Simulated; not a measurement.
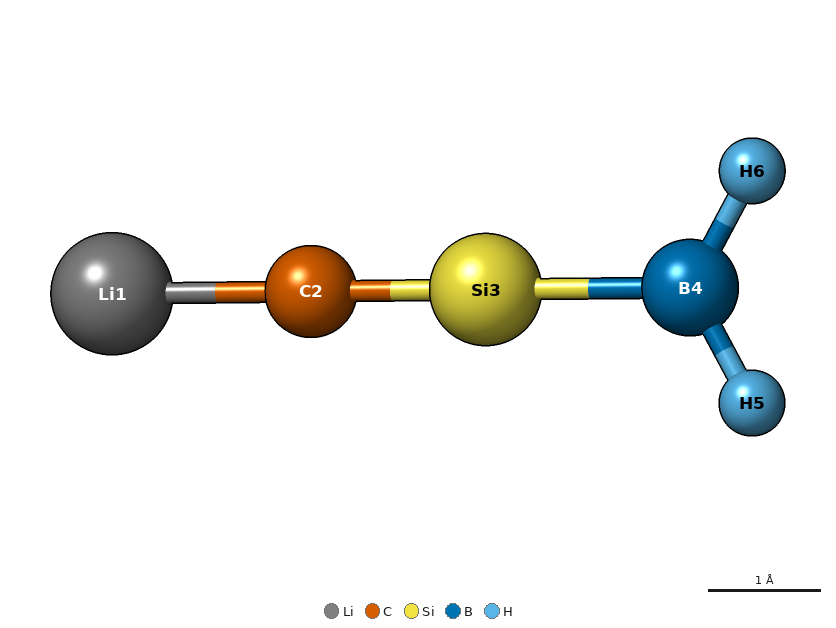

Orthographic view with a scale bar. The geometry was computed by an optimisation with PBE0-D4/def2-TZVP. No frequency run is at hand to confirm it as a minimum.

Reconstruct the coordinates (Å) as seen: x to the right, y up, z towards the viewer, origin at the mean of the atomic positions.

```xyz
6
CH2BLiSi
Li  -3.62  -0.04  -1.28
C   -1.84  -0.02  -0.65
Si  -0.28   0.00  -0.10
B    1.55   0.02   0.55
H    2.10  -1.02   0.77
H    2.10   1.06   0.71
```

The PBE0-D4/def2-TZVP run behind this (6 atoms in its input) took 12 s on 2 threads of Arm Neoverse V1. The host was shared, so the time is rough. The program was a development build.
